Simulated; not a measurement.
# What other settings do to the phonons of (GaN)1(MgO)3 [0001] superlattice, started as wurtzite

Wanted: the effect of changed and faulty phonon settings on (GaN)1(MgO)3 [0001] superlattice, started as wurtzite.

Program: an electronic-structure code. Level of theory: DFT PBEsol, scalar-relativistic, plane waves, PAW. Results are calculated unless marked as measured.

The structure was built from a prototype and need not be the compound's stable phase.

**1. The structure**

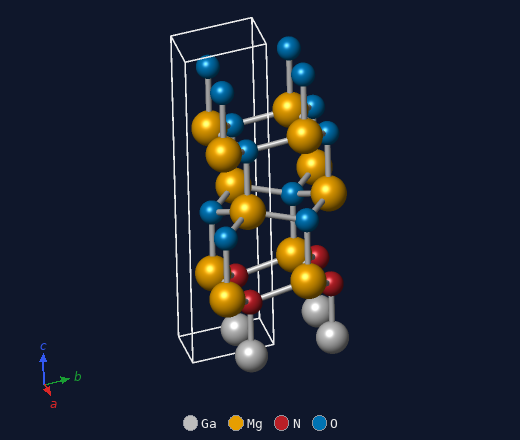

The cell as given, slightly off an axis (gallium light grey, magnesium orange, nitrogen red, oxygen blue). 2×2×1 cells are drawn.

**2. Zone-centre response**

The cell comes from relaxations at this level that are not shown. The zone centre is the only wavevector solved here; it holds the modes that light can see, as far as symmetry allows. No field response is asked, since the mesh shows no gap.

input.yaml

```yaml
crystal:
  lattice:
    - [3.3228861999, 0.0, 0.0]
    - [-1.6614430999, 2.877703863, 0.0]
    - [0.0, 0.0, 10.0686012806]
  atoms:
    - { symbol: Ga, position: [0.3333333333, 0.6666666667, 0.0116921515] }
    - { symbol: Mg, position: [0.6666666667, 0.3333333333, 0.248732783] }
    - { symbol: Mg, position: [0.3333333333, 0.6666666667, 0.4907926801] }
    - { symbol: Mg, position: [0.6666666667, 0.3333333333, 0.7310852432] }
    - { symbol: "N", position: [0.3333333333, 0.6666666667, 0.1899219343] }
    - { symbol: O, position: [0.6666666667, 0.3333333333, 0.4510193006] }
    - { symbol: O, position: [0.3333333333, 0.6666666667, 0.6913829482] }
    - { symbol: O, position: [0.6666666667, 0.3333333333, 0.9353729591] }
kpoints:
  mp_grid: { grid: [12, 12, 4] }
hamiltonian:
  xc: pbesol
scf:
  occupations: { method: methfessel_paxton, width: 0.2 }
output:
  eigenvalues: true
phonons:
  method: dfpt
```

Launch:

```
$ dft run input.yaml --threads 4 --pin off --max-ram 14336MiB --backend cpu --events-out ev --progress --plain --runs-dir out
```

Numbers of over 12 decimals in the logs are rounded to 6 here.

The log of the run:

```text
Engine: dft, aarch64-unknown-linux-gnu
Pseudopotentials: kind: paw
Pseudopotential: Ga, paw, valence charge 13, recommended cutoff 420 eV (normal), Ga.paw
Pseudopotential: Mg, paw, valence charge 10, recommended cutoff 420 eV (normal), Mg.paw
Pseudopotential: N, paw, valence charge 5, recommended cutoff 420 eV (normal), N.paw
Pseudopotential: O, paw, valence charge 6, recommended cutoff 420 eV (normal), O.paw
Functional definition: PBEsol
  exchange = pbesol_x
  correlation = pbesol_c
Crystal: 8 atoms, lattice volume = 96.279 Å³
Basis set: ecut = 420 eV, 1953 PW (Γ), exchange–correlation on 48×48×144 points (8 copies of the dense FFT grid, shifted against one another)
Bands: 41, of which v1, the nominal top of the filled ones, is band 33 counted from 1 (32 counted from 0)
Symmetry: 6 space group operations
k-points: 164 of 576 (irreducible under 2 space group operations, time reversal used)
Non-local potential: Ga, projectors of the file, l = 0: 2, l = 1: 2, l = 2: 3, l = 3: 1
Non-local potential: Mg, projectors of the file, l = 0: 3, l = 1: 2, l = 2: 1
Non-local potential: N, projectors of the file, l = 0: 2, l = 1: 2, l = 2: 1
Non-local potential: O, projectors of the file, l = 0: 2, l = 1: 2, l = 2: 1
PAW form: soft (Blöchl's): semilocal exchange-correlation on the pseudo side does not see the compensation charge
PAW frozen core: Ga, regenerated for the run's functional, and the local potential with it (the file was generated under x = pbe(κ = 0.804, μ = 0.219515), c = pbe(β = 0.066725))
PAW frozen core: Mg, regenerated for the run's functional, and the local potential with it (the file was generated under x = pbe(κ = 0.804, μ = 0.219515), c = pbe(β = 0.066725))
PAW frozen core: N, regenerated for the run's functional, and the local potential with it (the file was generated under x = pbe(κ = 0.804, μ = 0.219515), c = pbe(β = 0.066725))
PAW frozen core: O, regenerated for the run's functional, and the local potential with it (the file was generated under x = pbe(κ = 0.804, μ = 0.219515), c = pbe(β = 0.066725))
PAW one-centre angular grid: Ga, 590 points (default); XC on 64 Gauss nodes
PAW one-centre angular grid: Mg, 110 points (default); XC on 64 Gauss nodes
PAW one-centre angular grid: N, 110 points (default); XC on 64 Gauss nodes
PAW one-centre angular grid: O, 110 points (default); XC on 64 Gauss nodes
Initial density: superposition of atomic densities (neutral atoms: chi_scale 0, normalization atom), corrected by the library's trained network
Initial wavefunctions: pseudopotential atomic-orbital guess
Functional: x = pbesol(κ = 0.804, μ = 0.123457), c = pbesol(β = 0.046)
SCF iter   1: F=—  HF=-11547.861465 eV  |F-HF|=—  |Δ(HF+E_count)|=         —  Δρ=1.53e-2  dr2=3.44e-1  ethr=1.77e-3  ⟨swp⟩=5.7  Hψ=27024  notcnv=0  defer=1
preconditioner: auto → LDOS  [insulator: Δε(μ)=0.185 eV  Ē_g=14.910 eV  σ=0.200 eV  W_gap=0.70  n_scr=38 (ndim 8)  ℏωp=24.5 eV  f_vac=0.029  D(μ)=0.28/eV (n_scr^D=2)  ε∞_Penn≈3.7  β→1.0]
SCF iter   2: F=—  HF=-11548.358596 eV  |F-HF|=—  |Δ(HF+E_count)|=   4.97e-1  S|Δr|=    0.00e0  Δρ=4.52e-2  dr2=3.51e0  ethr=5.21e-4  ⟨swp⟩=2.4  Hψ=12344  notcnv=0  defer=545  recentre
SCF iter   3: F=—  HF=-11547.779602 eV  |F-HF|=—  |Δ(HF+E_count)|=   5.79e-1  S|Δr|=    0.00e0  Δρ=3.00e-3  dr2=1.91e-2  ethr=5.21e-4  ⟨swp⟩=2.1  Hψ=12317  notcnv=0  defer=141
SCF iter   4: F=—  HF=-11547.775524 eV  |F-HF|=—  |Δ(HF+E_count)|=   4.08e-3  S|Δr|=    0.00e0  Δρ=1.92e-3  dr2=3.80e-3  ethr=2.89e-5  ⟨swp⟩=2.1  Hψ=10345  notcnv=0  defer=411
SCF iter   5: F=—  HF=-11547.774724 eV  |F-HF|=—  |Δ(HF+E_count)|=   8.00e-4  S|Δr|=    0.00e0  Δρ=7.16e-4  dr2=4.24e-4  ethr=5.76e-6  ⟨swp⟩=2.1  Hψ=9267  notcnv=0  defer=411
SCF iter   6: F=—  HF=-11547.774658 eV  |F-HF|=—  |Δ(HF+E_count)|=   6.56e-5  S|Δr|=    0.00e0  Δρ=2.71e-4  dr2=5.83e-5  ethr=6.43e-7  ⟨swp⟩=2.0  Hψ=9463  notcnv=0  defer=411
SCF iter   7: F=—  HF=-11547.774660 eV  |F-HF|=—  |Δ(HF+E_count)|=   1.42e-6  S|Δr|=    0.00e0  Δρ=1.04e-4  dr2=6.18e-6  ethr=8.84e-8  ⟨swp⟩=2.0  Hψ=9295  notcnv=0  defer=411
SCF iter   8: F=—  HF=-11547.774660 eV  |F-HF|=—  |Δ(HF+E_count)|=   2.16e-7  S|Δr|=    0.00e0  Δρ=5.07e-5  dr2=2.05e-6  ethr=9.36e-9  ⟨swp⟩=2.0  Hψ=9660  notcnv=0  defer=411
SCF iter   9: F=—  HF=-11547.774660 eV  |F-HF|=—  |Δ(HF+E_count)|=   2.78e-7  S|Δr|=    0.00e0  Δρ=1.19e-5  dr2=1.50e-7  ethr=3.10e-9  ⟨swp⟩=2.0  Hψ=9416  notcnv=0  defer=411
SCF iter  10: F=—  HF=-11547.774660 eV  |F-HF|=—  |Δ(HF+E_count)|=   9.98e-9  S|Δr|=    0.00e0  Δρ=3.24e-6  dr2=8.94e-9  ethr=2.27e-10  ⟨swp⟩=2.0  Hψ=8597  notcnv=0  defer=411
SCF iter  11: F=—  HF=-11547.774660 eV  |F-HF|=—  |Δ(HF+E_count)|=   2.14e-9  S|Δr|=    0.00e0  Δρ=9.59e-7  dr2=6.85e-10  ethr=1.35e-11  ⟨swp⟩=2.1  Hψ=7605  notcnv=0  defer=411
SCF iter  12: F=—  HF=-11547.774660 eV  |F-HF|=—  |Δ(HF+E_count)|=  1.76e-10  S|Δr|=    0.00e0  Δρ=3.69e-7  dr2=1.90e-10  ethr=1.04e-12  ⟨swp⟩=2.0  Hψ=9543  notcnv=0  defer=411
SCF iter  13: F=-11547.774660 eV  HF=-11547.774660 eV  |F-HF|=3.64e-12  |Δ(HF+E_count)|=  1.09e-11  S|Δr|=    0.00e0  Δρ=8.67e-8  dr2=6.59e-12  ethr=1.00e-12  ⟨swp⟩=10.5  Hψ=36062  notcnv=0
SCF 1 converged in 13 iterations: F = -11547.774660 eV  dr2 = 6.59e-12
  greatest PAW one-centre occupation: 1.000 electrons in one spin orbital (limit 2), on the Mg atom at site 1 (counted from 0), in its partial waves of l = 0
DFPT response loops at Γ: preconditioner auto → Kerker (q_TF=auto, 2.562 Å⁻¹) (partly filled bands, converged f_vac=0.026); β = 1.00, the filter's whole step (`scf.mixing.beta` (0.50) is not read by the response loops under this deck's `scf.mixing.preconditioner`; to damp them name `kerker` or `kerker_dos`, under which they read `scf.mixing.beta`, and type it under 1.00, their step now; both keys bind the ground state too); Broyden in place of MSR1
SCF converged after 13 iterations
Stability not checked: this state was not tested for a lower state beside it, because cold or Methfessel-Paxton smearing, or corrected tetrahedra, fill the levels in a way that the test cannot read (fill_not_monotonic; see scf.lower_state_search)
Free energy (F): -11547.774660 eV
Harris-Foulkes:  -11547.774660 eV  (|F-HF|=3.64e-12)
Internal energy: -11547.778191 eV  (E = F + TS)
E sigma→0 (E₀):  -11547.775543 eV
Entropy (-TS):   0.003532 eV (0.441 meV/atom)
Fermi energy:    7.482079 eV
Step filling:    the computed levels leave a gap of 0.0000 eV = 0.0 smearing widths at the electron count; against every level under it full and every level over it empty, smearing changes F+E_penalty+E_count by +1.125 meV and its σ→0 estimate by +0.242 meV
--- Per-component energies (eV) ---
  E_band       = -1038.936503
  E_kinetic    = 1003.989761
  E_local      = -7676.015701  (includes V_loc(G=0)·N_el)
  E_nonlocal   = 908.162308
  E_hartree    = 2937.452755
  E_xc         = -435.627421
  E_vxc        = -530.381302  (∫ρ·V_xc dr)
  E_paw        = -3374.464713  (= ΣΔE_a)
  E_vpaw       = -619.604250  (= ΣTr[D̂ρ^β])
  E_aug_tail   = 0.007179  (compensation charges beyond the density's cutoff)
  E_ewald      = -4912.455886
  E_core_change = 1.173527  (= ΣΔE_core)
  E_smearing   = 0.003532  (= −TS)
  E_closure    = 0.000000  (closes the sum)
  Σ components = -11547.774660   (vs F -11547.774660, Δ=0.00e0)
--- Band table (eV; the first three rows and the last of 164) ---
  k-point 0: bands = [... 29 lower, 4.8477, 5.5423, 7.1956, 7.4135, 7.4135, 10.3464, 11.7155, 13.4956, ... 4 higher]
  k-point 1: bands = [... 29 lower, 4.8483, 5.2103, 7.4138, 7.4138, 7.4422, 10.0964, 11.9663, 13.3994, ... 4 higher]
  k-point 2: bands = [... 29 lower, 4.8484, 4.8484, 7.4138, 7.4138, 7.6714, 9.8671, 12.2066, 13.2754, ... 4 higher]
  k-point 163: bands = [... 29 lower, 4.5628, 5.2608, 5.3542, 6.2477, 11.0277, 12.0633, 12.9533, 13.4184, ... 4 higher]
--- Phonons (Γ-DFPT): 16 representative perturbations + reference, on 164 of 576 k-points (Σ response iterations 52) ---
  k mesh reduced under 2 symmetry operations, with k and −k counted as one. Each operation leaves every solved perturbation unchanged. A smaller set is not used because it would not reduce the number of displacements times k-points to solve
  ASR residual: 1.730e-4 → 0.000e0 eV/Å²; symmetrization residual: 6.718e-6 eV/Å²
  ASR residual per site (eV/Å²): 1.61e-5 3.77e-5 6.51e-5 1.73e-4 5.22e-5 1.10e-4 7.23e-5 2.53e-5
  Γ frequencies (cm⁻¹): 0.00 0.00 0.00 95.77 95.77 136.36 136.36 183.39 183.39 196.32 262.64 262.64 267.82 387.69 415.33 518.72 550.14 550.14 551.54 551.54 558.63 570.85 570.85 781.68
  non-analytic LO–TO correction: not included (Born effective charges unavailable; polar crystals: no LO–TO splitting at Γ)
```

Elapsed: 4.6 min, on 4 threads of Arm Neoverse V1, shared host; peak memory 2.1 GiB.

This step gave:

| Item | Value |
| --- | --- |
| volume per atom | 12.03 Å³ |
| gap on the k-mesh | 0 eV |
| sum-rule residual before enforcement | 1.73e-4 eV/Å² |
| point group | 3m |
| highest optical mode at the zone centre (no LO-TO term) | 781.7 cm⁻¹ |
| lowest optical zone-centre mode | 95.77 cm⁻¹ |

Patterns of degenerate modes are one choice out of their space. The modes at Γ (shares of kinetic energy by element, %):

| mode | frequency (cm⁻¹) | symmetry | Ga % | Mg % | N % | O % |
| --- | --- | --- | --- | --- | --- | --- |
| 1 | 0.0 | acoustic | 34 | 36 | 7 | 23 |
| 2 | 0.0 | acoustic | 34 | 36 | 7 | 23 |
| 3 | 0.0 | acoustic | 34 | 36 | 7 | 23 |
| 4 | 95.8 | E | 55 | 26 | 2 | 17 |
| 5 | 95.8 | E | 55 | 26 | 2 | 17 |
| 6 | 136.4 | E | 1 | 62 | 22 | 15 |
| 7 | 136.4 | E | 1 | 62 | 22 | 15 |
| 8 | 183.4 | E | 3 | 60 | 6 | 32 |
| 9 | 183.4 | E | 3 | 60 | 6 | 32 |
| 10 | 196.3 | A1 | 37 | 38 | 6 | 20 |
| 11 | 262.6 | E | 7 | 3 | 0 | 89 |
| 12 | 262.6 | E | 7 | 3 | 0 | 89 |
| 13 | 267.8 | A1 | 1 | 67 | 0 | 32 |
| 14 | 387.7 | A1 | 5 | 74 | 0 | 21 |
| 15 | 415.3 | A1 | 10 | 41 | 0 | 49 |
| 16 | 518.7 | A1 | 1 | 12 | 2 | 86 |
| 17 | 550.1 | E | 0 | 37 | 0 | 63 |
| 18 | 550.1 | E | 0 | 37 | 0 | 63 |
| 19 | 551.5 | E | 0 | 39 | 1 | 60 |
| 20 | 551.5 | E | 0 | 39 | 1 | 60 |
| 21 | 558.6 | A1 | 3 | 29 | 0 | 68 |
| 22 | 570.9 | E | 0 | 37 | 62 | 1 |
| 23 | 570.9 | E | 0 | 37 | 62 | 1 |
| 24 | 781.7 | A1 | 10 | 3 | 85 | 2 |

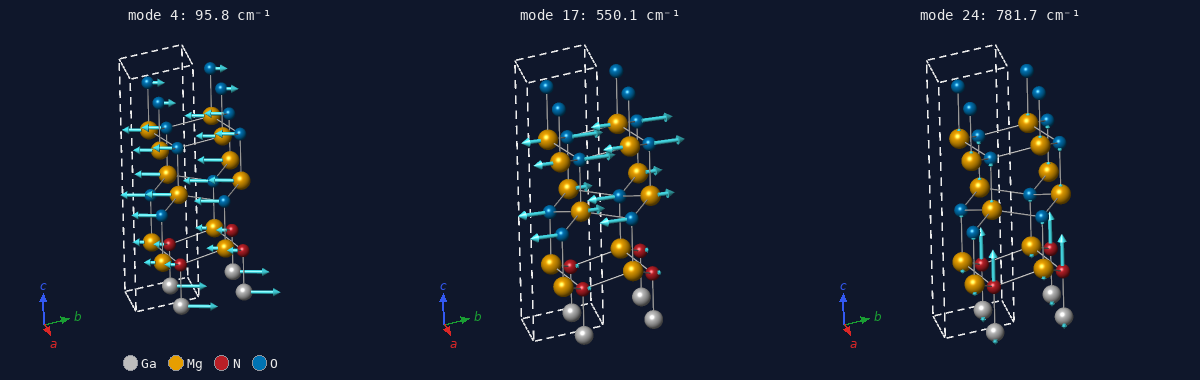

Displacement patterns of modes 4, 17 and 24 at Γ; arrows are exaggerated. 2×2×1 cells are drawn.

Before it was imposed, the acoustic sum rule was missed by 1.7e-4 eV/Å². Small misses are needed for a sound result but don't prove that mesh and cutoff are converged. The lowest optical mode is real, 95.8 cm⁻¹.

**3. Test: a typed displacement of 0.3 Å**

The change under test: a typed displacement of 0.3 Å. A short step drowns in force noise and a long one picks up anharmonic terms. Against the base run the input also has finite displacements, to which this key belongs, in place of linear response, in the unit cell and a cap on SCF iterations.

input.yaml, as its differences from that of step 2:

```diff
@@ -20,2 +20,3 @@
   occupations: { method: methfessel_paxton, width: 0.2 }
+  max_iter: 90
 output:
@@ -23,2 +24,4 @@
 phonons:
-  method: dfpt
+  method: fd
+  supercell: [1, 1, 1]
+  amplitude: 0.3
```

The log of the run:

```text
Engine: dft, aarch64-unknown-linux-gnu
Pseudopotentials: kind: paw
Pseudopotential: Ga, paw, valence charge 13, recommended cutoff 420 eV (normal), Ga.paw
Pseudopotential: Mg, paw, valence charge 10, recommended cutoff 420 eV (normal), Mg.paw
Pseudopotential: N, paw, valence charge 5, recommended cutoff 420 eV (normal), N.paw
Pseudopotential: O, paw, valence charge 6, recommended cutoff 420 eV (normal), O.paw
Functional definition: PBEsol
  exchange = pbesol_x
  correlation = pbesol_c
Crystal: 8 atoms, lattice volume = 96.279 Å³
Basis set: ecut = 420 eV, 1953 PW (Γ), exchange–correlation on 48×48×144 points (8 copies of the dense FFT grid, shifted against one another)
Bands: 41, of which v1, the nominal top of the filled ones, is band 33 counted from 1 (32 counted from 0)
Symmetry: 6 space group operations
k-points: 69 of 576 (time reversal used)
Non-local potential: Ga, projectors of the file, l = 0: 2, l = 1: 2, l = 2: 3, l = 3: 1
Non-local potential: Mg, projectors of the file, l = 0: 3, l = 1: 2, l = 2: 1
Non-local potential: N, projectors of the file, l = 0: 2, l = 1: 2, l = 2: 1
Non-local potential: O, projectors of the file, l = 0: 2, l = 1: 2, l = 2: 1
PAW form: soft (Blöchl's): semilocal exchange-correlation on the pseudo side does not see the compensation charge
PAW frozen core: Ga, regenerated for the run's functional, and the local potential with it (the file was generated under x = pbe(κ = 0.804, μ = 0.219515), c = pbe(β = 0.066725))
PAW frozen core: Mg, regenerated for the run's functional, and the local potential with it (the file was generated under x = pbe(κ = 0.804, μ = 0.219515), c = pbe(β = 0.066725))
PAW frozen core: N, regenerated for the run's functional, and the local potential with it (the file was generated under x = pbe(κ = 0.804, μ = 0.219515), c = pbe(β = 0.066725))
PAW frozen core: O, regenerated for the run's functional, and the local potential with it (the file was generated under x = pbe(κ = 0.804, μ = 0.219515), c = pbe(β = 0.066725))
PAW one-centre angular grid: Ga, 590 points (default); XC on 64 Gauss nodes
PAW one-centre angular grid: Mg, 110 points (default); XC on 64 Gauss nodes
PAW one-centre angular grid: N, 110 points (default); XC on 64 Gauss nodes
PAW one-centre angular grid: O, 110 points (default); XC on 64 Gauss nodes
Initial density: superposition of atomic densities (neutral atoms: chi_scale 0, normalization atom), corrected by the library's trained network
Initial wavefunctions: pseudopotential atomic-orbital guess
Functional: x = pbesol(κ = 0.804, μ = 0.123457), c = pbesol(β = 0.046)
SCF iter   1: F=—  HF=-11547.861540 eV  |F-HF|=—  |Δ(HF+E_count)|=         —  Δρ=1.53e-2  dr2=3.44e-1  ethr=1.77e-3  ⟨swp⟩=5.7  Hψ=11399  notcnv=0  defer=1
preconditioner: auto → LDOS  [insulator: Δε(μ)=0.185 eV  Ē_g=14.910 eV  σ=0.200 eV  W_gap=0.70  n_scr=38 (ndim 8)  ℏωp=24.5 eV  f_vac=0.029  D(μ)=0.28/eV (n_scr^D=2)  ε∞_Penn≈3.7  β→1.0]
SCF iter   2: F=—  HF=-11548.358646 eV  |F-HF|=—  |Δ(HF+E_count)|=   4.97e-1  S|Δr|=    0.00e0  Δρ=4.52e-2  dr2=3.51e0  ethr=5.21e-4  ⟨swp⟩=2.5  Hψ=5204  notcnv=0  defer=223  recentre
SCF iter   3: F=—  HF=-11547.779618 eV  |F-HF|=—  |Δ(HF+E_count)|=   5.79e-1  S|Δr|=    0.00e0  Δρ=2.99e-3  dr2=1.90e-2  ethr=5.21e-4  ⟨swp⟩=2.1  Hψ=5194  notcnv=0  defer=61
SCF iter   4: F=—  HF=-11547.775540 eV  |F-HF|=—  |Δ(HF+E_count)|=   4.08e-3  S|Δr|=    0.00e0  Δρ=1.92e-3  dr2=3.81e-3  ethr=2.88e-5  ⟨swp⟩=2.1  Hψ=4339  notcnv=0  defer=165
SCF iter   5: F=—  HF=-11547.774737 eV  |F-HF|=—  |Δ(HF+E_count)|=   8.03e-4  S|Δr|=    0.00e0  Δρ=7.16e-4  dr2=4.25e-4  ethr=5.78e-6  ⟨swp⟩=2.1  Hψ=3905  notcnv=0  defer=165
SCF iter   6: F=—  HF=-11547.774672 eV  |F-HF|=—  |Δ(HF+E_count)|=   6.53e-5  S|Δr|=    0.00e0  Δρ=2.72e-4  dr2=5.87e-5  ethr=6.44e-7  ⟨swp⟩=2.0  Hψ=3977  notcnv=0  defer=165
SCF iter   7: F=—  HF=-11547.774658 eV  |F-HF|=—  |Δ(HF+E_count)|=   1.44e-5  S|Δr|=    0.00e0  Δρ=1.04e-4  dr2=6.08e-6  ethr=8.89e-8  ⟨swp⟩=2.0  Hψ=3915  notcnv=0  defer=165
SCF iter   8: F=—  HF=-11547.774660 eV  |F-HF|=—  |Δ(HF+E_count)|=   2.36e-6  S|Δr|=    0.00e0  Δρ=5.01e-5  dr2=2.01e-6  ethr=9.21e-9  ⟨swp⟩=2.0  Hψ=4071  notcnv=0  defer=165
SCF iter   9: F=—  HF=-11547.774660 eV  |F-HF|=—  |Δ(HF+E_count)|=   2.70e-7  S|Δr|=    0.00e0  Δρ=1.20e-5  dr2=1.54e-7  ethr=3.04e-9  ⟨swp⟩=2.0  Hψ=3939  notcnv=0  defer=165
SCF iter  10: F=—  HF=-11547.774660 eV  |F-HF|=—  |Δ(HF+E_count)|=   1.03e-8  S|Δr|=    0.00e0  Δρ=3.22e-6  dr2=9.02e-9  ethr=2.33e-10  ⟨swp⟩=2.0  Hψ=3657  notcnv=0  defer=165
[...]
SCF 1 converged in 11 iterations: F = -11547.774660 eV  dr2 = 6.77e-10
[...]
Symmetry: 2 space group operations
k-points: 164 of 576 (time reversal used)
[...]
SCF 2 converged in 13 iterations: F = -11547.249720 eV  dr2 = 5.53e-11
WARN: the harmonic batch is taken at displacements of 0.0375 Å and a dr2 threshold of 1.0e-9 eV from here on, in place of the typed 0.3 Å and 1.0e-9 eV, a step that its levels, its solves or its constants may not bear out (scf.occupations.method, Limitations) (it failed: phonons by finite displacements: displaced member 1 of 16 has converged on another kind of Fermi level than the undisplaced reference solve: the for [...]
[...]
SCF 3 converged in 11 iterations: F = -11547.774660 eV  dr2 = 6.77e-10
[...]
SCF 4 converged in 11 iterations: F = -11547.766513 eV  dr2 = 1.15e-11
[...]
SCF 5 converged in 10 iterations: F = -11547.766610 eV  dr2 = 6.02e-11
[...]
SCF 6 converged in 11 iterations: F = -11547.762882 eV  dr2 = 6.62e-12
[...]
SCF 7 converged in 11 iterations: F = -11547.763437 eV  dr2 = 9.39e-12
[...]
SCF 8 converged in 10 iterations: F = -11547.766476 eV  dr2 = 4.72e-11
[...]
SCF 12 converged in 10 iterations: F = -11547.766416 eV  dr2 = 5.81e-11
[...]
SCF 13 converged in 10 iterations: F = -11547.765749 eV  dr2 = 5.95e-11
[...]
SCF 14 converged in 10 iterations: F = -11547.766795 eV  dr2 = 2.03e-11
[...]
SCF 15 converged in 10 iterations: F = -11547.766653 eV  dr2 = 1.04e-11
[...]
```

It took 4 min on 4 threads; peak memory 0.82 GiB.

The run was cut off at its time limit.

The program's message: “Warning: RAYON”

The fault put into the input: a displacement far too long.

(Part 1 of 2 ends here.)

[Logs are printed without paths, hosts, clocks, repeated set-up lines and the standing remarks that a program may print on its own settings, such as how far it seeks lower states.]

[Hosts, paths, dates, database ids (printed as entryN), source tags and the programs' standing remarks are cut or masked in the printed files.]
